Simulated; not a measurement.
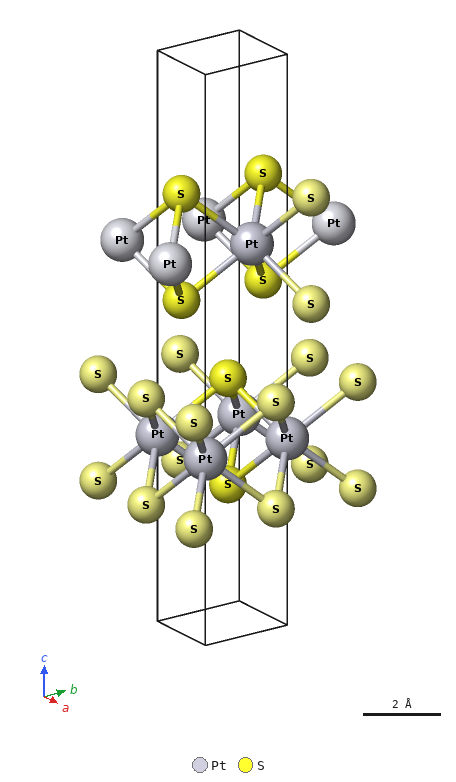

The starting structure (ball-and-stick view of the cell of the calculation, with the vacuum cut short, seen slightly off an axis; neighbours outside the cell are drawn fainter). An atom can appear more than once, as a periodic image.

# PtS$_{2}$: geometry relaxation

The run: geometry relaxation of PtS$_{2}$ (slab, 6 atoms in the cell). Method and program: DFT, PBE, dispersion d3bj, paw_fr, spin-orbit coupling, PAW set soft_1.

The run did not end well. The input holds or restrains some coordinates. Forces given for the steps count only the free coordinates.

Input file
```yaml
crystal:
  lattice:
    - [3.4284631107, 0.0, 0.0]
    - [-1.7142315553, 2.9691361498, 0.0]
    - [0.0, 0.0, 23.1690080677]
  atoms:
    - { symbol: Pt, position: [0.0, 0.0, 0.2580653546] }
    - { symbol: S, position: [0.3333333333, 0.6666666667, 0.3166014978] }
    - { symbol: S, position: [0.3333333333, 0.6666666667, 0.1942249745] }
    - { symbol: Pt, position: [0.8333333333, 1.6666666667, 0.4851793718] }
    - { symbol: S, position: [0.5, 1.0, 0.5490094733] }
    - { symbol: S, position: [0.5, 1.0, 0.4266401648] }
basis:
  ecutwfc: 420
kpoints:
  mp_grid: { grid: [12, 12, 1] }
hamiltonian:
  xc: pbe
  pseudopotentials: { kind: paw_fr, paw: { folder: soft_1 } }
  dispersion: d3bj
scf:
  occupations: { method: gaussian, width: 0.1 }
  n_extra_bands: 8
output:
  forces: true
  eigenvalues: true
relax:
  adjacent_minimum: "off"
  f_tol: 0.003
  max_steps: 20
  constraints: [{ site: 2 }, { sites: [0, 1, 3, 4, 5], fix: xy }]
efield:
  axis: 3
  dipole_correction: true
  ramp_width: 0.04
magnetization:
  noncollinear: true
  spin_orbit: true
```

Run on 1 thread of Intel Xeon (Granite Rapids), 32 GiB of memory available, shared host.

Command:
```bash
dft run input.yaml --threads 1 --pin off --max-ram 3072MiB --backend cpu --events-out ev --progress --plain --runs-dir out
```

Log
```
scf.n_extra_bands = 8 over 60 filled bands (N_el = 60.0): the run solves 68 bands
Engine: dft, x86_64-unknown-linux-gnu
Pseudopotentials: kind: paw_fr
Pseudopotential: Pt, paw, valence charge 18, recommended cutoff 420 eV (normal), [file]
Pseudopotential: S, paw, valence charge 6, recommended cutoff 420 eV (normal), [file]
Functional definition: PBE
  parameter kappa = 0.804
  parameter beta = 0.06672455060314922
  exchange = pbe_x(kappa = kappa, mu = beta*pi^2/3)
  correlation = pbe_c(beta = beta)
non-collinear run that drives no moment, with spin-orbit: no starting moment large enough to seed its density (crystal.atoms[].spin), no starting occupations that ask for one, no magnetisation constraint and no magnetic field, so the semilocal B_xc is pinned to zero
Crystal: 6 atoms, lattice volume = 235.851 Å³
Basis set: ecut = 420 eV, 4565 PW (Γ), exchange–correlation on 48×48×320 points (8 copies of the dense FFT grid, shifted against one another)
Bands: 68, of which v1, the nominal top of the filled ones, is band 60 counted from 1 (59 counted from 0)
Symmetry: 2 space group operations + 2 with time reversal
Space group: Cm (ITA 8), of the structure as read, at distance tolerance 6.2e-5 Å
k-points: 43 of 144 (time reversal used)
Projection manifold: j_resolved (fully-relativistic pseudo-atomic orbitals)
Non-local potential: Pt, projectors of the file, resolved by j, l = 0: 3, l = 1: 4, l = 2: 4, l = 3: 2
Non-local potential: S, projectors of the file, resolved by j, l = 0: 2, l = 1: 4, l = 2: 2
PAW form: soft (Blöchl's): semilocal exchange-correlation on the pseudo side does not see the compensation charge
PAW one-centre angular grid: Pt, 590 points (default); XC on 64 Gauss nodes
PAW one-centre angular grid: S, 110 points (default); XC on 64 Gauss nodes
Initial density: superposition of atomic densities (neutral atoms: chi_scale 0, normalization atom)
Initial wavefunctions: pseudopotential atomic-orbital guess
Functional: x = pbe(κ = 0.804, μ = 0.2195149727645171), c = pbe(β = 0.06672455060314922)
SCF iter   1: F=—  HF=-28730.231539 eV  |F-HF|=—  |Δ(HF+E_count)|=         —  Δρ=6.50e-2  dr2=1.59e1  dr2_m=0.00e0 (ungated)  ethr=3.10e-3  |M|=0.00e0 ∫|m|=0.00e0 μB  |m|>n=0.0e0 m-floor=0.0e0 τ_xc=0.0e0  β_m=1.00  p=-0.000 e·Å  D=-6.01e-7 V/Å  ΔV_dip=0.00 eV  dr2_dipole=3.48e-6  V_vac-E_F(+/−)=4.60/4.60 eV  ⟨swp⟩=9.0  Hψ=16054  notcnv=0
efield: sawtooth ramp at fractional position 0.8516 (placed from the atoms, in the widest stretch of the axis that holds none; the zero of the levels goes with the place), width 0.0400; the density the first Hamiltonian is built on has a dipole p = -0.000 e·Å; the dipole correction subtracts the counter field D = -6.01e-7 V/Å, which shifts the + side's vacuum level by +0.00 eV against the − side's; the planar-averaged density in the ramp window peaks in size at 4.0e-6 e/Å³
preconditioner: auto → LDOS  [metal: Δε(μ)=0.019 eV  Ē_g=6.864 eV  σ=0.100 eV  W_gap=0.11  n_scr=34 (ndim 8)  ℏωp=16.0 eV  f_vac=0.507  D(μ)=4.87/eV (n_scr^D=14)  β→1.0]
spin=Noncollinear: LDOS preconditioning applied to the charge; magnetization (m_x, m_y, m_z) channels mix plain (no charge-response kernel on spin).
SCF iter   2: F=—  HF=-28728.185661 eV  |F-HF|=—  |Δ(HF+E_count)|=    2.05e0  Δρ=1.93e-2  dr2=2.06e0  dr2_m=0.00e0 (ungated)  ethr=3.10e-3  |M|=0.00e0 ∫|m|=0.00e0 μB  |m|>n=0.0e0 m-floor=0.0e0 τ_xc=0.0e0  β_m=0.93  p=-0.001 e·Å  D=-7.40e-4 V/Å  ΔV_dip=0.02 eV  dr2_dipole=5.46e-4  V_vac-E_F(+/−)=4.99/4.98 eV  ⟨swp⟩=3.0  Hψ=6973  notcnv=0  defer=88
SCF iter   3: F=—  HF=-28728.028683 eV  |F-HF|=—  |Δ(HF+E_count)|=   1.57e-1  Δρ=1.38e-2  dr2=5.45e-1  dr2_m=0.00e0 (ungated)  ethr=3.10e-3  |M|=0.00e0 ∫|m|=0.00e0 μB  |m|>n=0.0e0 m-floor=0.0e0 τ_xc=0.0e0  β_m=0.77  p=0.001 e·Å  D=5.87e-4 V/Å  ΔV_dip=-0.01 eV  dr2_dipole=9.00e-7  V_vac-E_F(+/−)=5.34/5.35 eV  ⟨swp⟩=3.2  Hψ=6956  notcnv=0  defer=86
SCF iter   4: F=—  HF=-28727.872504 eV  |F-HF|=—  |Δ(HF+E_count)|=   1.56e-1  Δρ=2.16e-3  dr2=2.62e-2  dr2_m=0.00e0 (ungated)  ethr=9.09e-4  |M|=0.00e0 ∫|m|=0.00e0 μB  |m|>n=0.0e0 m-floor=0.0e0 τ_xc=0.0e0  β_m=0.69  p=0.000 e·Å  D=1.70e-4 V/Å  ΔV_dip=-0.00 eV  dr2_dipole=2.91e-7  V_vac-E_F(+/−)=5.33/5.33 eV  ⟨swp⟩=3.8  Hψ=6614  notcnv=0  defer=92
SCF iter   5: F=—  HF=-28727.866567 eV  |F-HF|=—  |Δ(HF+E_count)|=   5.94e-3  Δρ=5.74e-4  dr2=5.82e-4  dr2_m=0.00e0 (ungated)  ethr=4.37e-5  |M|=0.00e0 ∫|m|=0.00e0 μB  |m|>n=0.0e0 m-floor=0.0e0 τ_xc=0.0e0  β_m=0.74  p=0.000 e·Å  D=1.32e-4 V/Å  ΔV_dip=-0.00 eV  dr2_dipole=2.71e-8  V_vac-E_F(+/−)=5.37/5.37 eV  ⟨swp⟩=2.5  Hψ=5542  notcnv=0  defer=92
SCF iter   6: F=—  HF=-28727.866718 eV  |F-HF|=—  |Δ(HF+E_count)|=   1.51e-4  Δρ=8.38e-5  dr2=2.90e-5  dr2_m=0.00e0 (ungated)  ethr=9.70e-7  |M|=0.00e0 ∫|m|=0.00e0 μB  |m|>n=0.0e0 m-floor=0.0e0 τ_xc=0.0e0  β_m=0.72  p=0.000 e·Å  D=7.17e-5 V/Å  ΔV_dip=-0.00 eV  dr2_dipole=9.67e-8  V_vac-E_F(+/−)=5.38/5.38 eV  ⟨swp⟩=2.5  Hψ=5065  notcnv=0  defer=92
SCF iter   7: F=—  HF=-28727.866597 eV  |F-HF|=—  |Δ(HF+E_count)|=   1.21e-4  Δρ=2.30e-5  dr2=1.61e-6  dr2_m=0.00e0 (ungated)  ethr=4.84e-8  |M|=0.00e0 ∫|m|=0.00e0 μB  |m|>n=0.0e0 m-floor=0.0e0 τ_xc=0.0e0  β_m=0.82  p=0.000 e·Å  D=4.08e-5 V/Å  ΔV_dip=-0.00 eV  dr2_dipole=1.49e-8  V_vac-E_F(+/−)=5.38/5.38 eV  ⟨swp⟩=2.3  Hψ=4978  notcnv=0  defer=92
iter 8 did not close the SCF: its close was put off until two iterations running show no level that it waits for move by more than its bar (scf_convergence_deferred on its scf_iter line)
SCF iter   8: F=-28727.866599 eV  HF=-28727.866599 eV  |F-HF|=1.13e-7  |Δ(HF+E_count)|=   2.03e-6  Δρ=7.68e-6  dr2=1.68e-7  dr2_m=0.00e0 (ungated)  ethr=3.75e-10  |M|=0.00e0 ∫|m|=0.00e0 μB  |m|>n=0.0e0 m-floor=0.0e0 τ_xc=0.0e0  β_m=0.84  p=0.000 e·Å  D=2.44e-5 V/Å  ΔV_dip=-0.00 eV  dr2_dipole=8.44e-11  V_vac-E_F(+/−)=5.38/5.39 eV  ⟨swp⟩=14.1  Hψ=15198  notcnv=0
iter 9 did not close the SCF: its close was put off until two iterations running show no level that it waits for move by more than its bar (scf_convergence_deferred on its scf_iter line)
SCF iter   9: F=-28727.866599 eV  HF=-28727.866599 eV  |F-HF|=3.02e-9  |Δ(HF+E_count)|=   1.56e-7  Δρ=2.30e-6  dr2=2.53e-8  dr2_m=0.00e0 (ungated)  ethr=2.80e-10  |M|=0.00e0 ∫|m|=0.00e0 μB  |m|>n=0.0e0 m-floor=0.0e0 τ_xc=0.0e0  β_m=0.75  p=0.000 e·Å  D=1.71e-5 V/Å  ΔV_dip=-0.00 eV  dr2_dipole=3.51e-11  V_vac-E_F(+/−)=5.39/5.39 eV  ⟨swp⟩=3.0  Hψ=11362  notcnv=0
SCF iter  10: F=-28727.866599 eV  HF=-28727.866599 eV  |F-HF|=6.47e-9  |Δ(HF+E_count)|=   2.52e-9  Δρ=7.68e-7  dr2=1.56e-9  dr2_m=0.00e0 (ungated)  ethr=4.22e-11  |M|=0.00e0 ∫|m|=0.00e0 μB  |m|>n=0.0e0 m-floor=0.0e0 τ_xc=0.0e0  p=0.000 e·Å  D=1.66e-5 V/Å  ΔV_dip=-0.00 eV  dr2_dipole=1.20e-13  V_vac-E_F(+/−)=5.39/5.39 eV  ⟨swp⟩=2.0  Hψ=9127  notcnv=0
SCF 1 converged in 10 iterations: F = -28727.866599 eV  dr2 = 1.56e-9
  greatest PAW one-centre occupation: 1.000 electrons in one spin orbital (limit 2), on the Pt atom at site 3 (counted from 0), in its partial waves of l = 0
relax step   1: F+E_penalty+E_count = -28727.86659939 eV  Δ(F+E_penalty+E_count) = +0.000e0 eV  max|allowed force component| = 1.402e-1 eV/Å  Δτ_max = 0.0000 Å  (10 SCF iters, dr2 threshold 2.25e-7 eV, accepted)
Projection manifold: j_resolved (fully-relativistic pseudo-atomic orbitals)
Initial density: handed on by an earlier stage of this run
Initial wavefunctions: those handed on with the density
iter 1 solved again at ethr=8.21e-6 eV; its pass at ethr=3.10e-3 eV (dr2=4.93e-3 eV) is discarded
SCF iter   1: F=—  HF=-28727.869333 eV  |F-HF|=—  |Δ(HF+E_count)|=         —  Δρ=2.42e-3  dr2=4.96e-3  dr2_m=0.00e0 (ungated)  ethr=8.21e-6  |M|=0.00e0 ∫|m|=0.00e0 μB  |m|>n=0.0e0 m-floor=0.0e0 τ_xc=0.0e0  β_m=1.00  p=0.000 e·Å  D=1.74e-5 V/Å  ΔV_dip=-0.00 eV  dr2_dipole=4.09e-8  V_vac-E_F(+/−)=5.39/5.39 eV  ⟨swp⟩=2.1  Hψ=8826  notcnv=0  defer=88
efield: sawtooth ramp at fractional position 0.8516 (handed on by an earlier solve), width 0.0400; the density the first Hamiltonian is built on has a dipole p = 0.000 e·Å; the dipole correction subtracts the counter field D = 1.74e-5 V/Å, which shifts the + side's vacuum level by -0.00 eV against the − side's; the planar-averaged density in the ramp window peaks in size at 6.4e-6 e/Å³
preconditioner: auto → LDOS  [metal: Δε(μ)=0.018 eV  Ē_g=6.687 eV  σ=0.100 eV  W_gap=0.10  n_scr=34 (ndim 8)  ℏωp=16.0 eV  f_vac=0.509  D(μ)=3.84/eV (n_scr^D=12)  β→1.0]
spin=Noncollinear: LDOS preconditioning applied to the charge; magnetization (m_x, m_y, m_z) channels mix plain (no charge-response kernel on spin).
SCF iter   2: F=—  HF=-28727.868925 eV  |F-HF|=—  |Δ(HF+E_count)|=   4.08e-4  Δρ=3.32e-4  dr2=5.43e-4  dr2_m=0.00e0 (ungated)  ethr=8.21e-6  |M|=0.00e0 ∫|m|=0.00e0 μB  |m|>n=0.0e0 m-floor=0.0e0 τ_xc=0.0e0  β_m=0.93  p=-0.000 e·Å  D=-2.38e-4 V/Å  ΔV_dip=0.01 eV  dr2_dipole=3.53e-6  V_vac-E_F(+/−)=5.38/5.38 eV  ⟨swp⟩=2.0  Hψ=4999  notcnv=0  defer=88
SCF iter   3: F=—  HF=-28727.868709 eV  |F-HF|=—  |Δ(HF+E_count)|=   2.16e-4  Δρ=1.54e-4  dr2=1.12e-4  dr2_m=0.00e0 (ungated)  ethr=9.04e-7  |M|=0.00e0 ∫|m|=0.00e0 μB  |m|>n=0.0e0 m-floor=0.0e0 τ_xc=0.0e0  β_m=0.78  p=-0.000 e·Å  D=-7.45e-5 V/Å  ΔV_dip=0.00 eV  dr2_dipole=5.27e-6  V_vac-E_F(+/−)=5.38/5.38 eV  ⟨swp⟩=2.4  Hψ=5177  notcnv=0  defer=88
SCF iter   4: F=—  HF=-28727.868683 eV  |F-HF|=—  |Δ(HF+E_count)|=   2.64e-5  Δρ=1.92e-5  dr2=2.78e-6  dr2_m=0.00e0 (ungated)  ethr=1.86e-7  |M|=0.00e0 ∫|m|=0.00e0 μB  |m|>n=0.0e0 m-floor=0.0e0 τ_xc=0.0e0  β_m=0.80  p=-0.000 e·Å  D=-7.27e-5 V/Å  ΔV_dip=0.00 eV  dr2_dipole=5.11e-7  V_vac-E_F(+/−)=5.38/5.38 eV  ⟨swp⟩=2.3  Hψ=5033  notcnv=0  defer=88
```

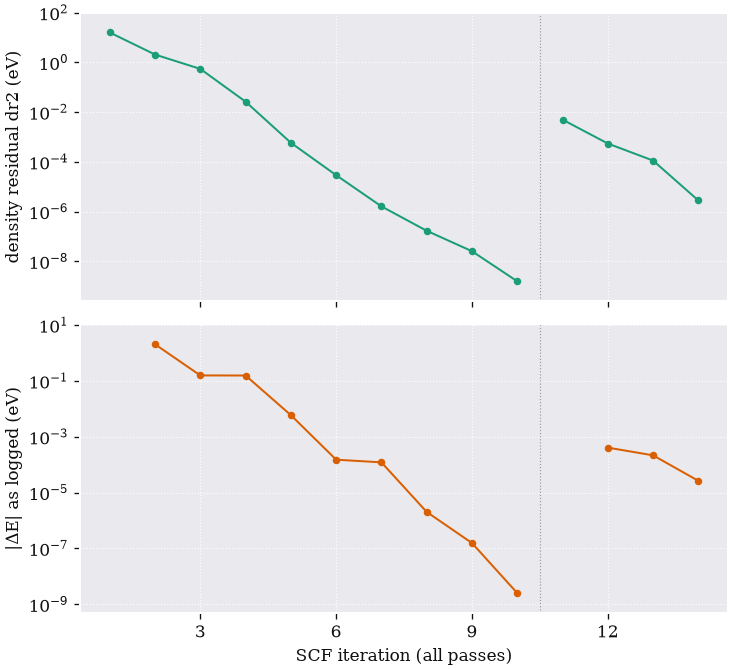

Convergence of the self-consistent field: density residual dr2 and size of the energy change against the SCF iteration. Dotted lines part the SCF passes that the log prints in full.

Outcome

| quantity | value |
| --- | --- |
| outcome | stopped at the time limit |
| wall time | 3.8 min |
| peak memory | 1.4 GiB |

What went wrong

Settings chosen away from the usual ones: hamiltonian.pseudopotentials set to {"kind": "paw_fr"}; magnetization set to {"noncollinear": true, "spin_orbit": true}; scf.n_extra_bands set to 8. The run was cut off by its time limit, so the output is incomplete.
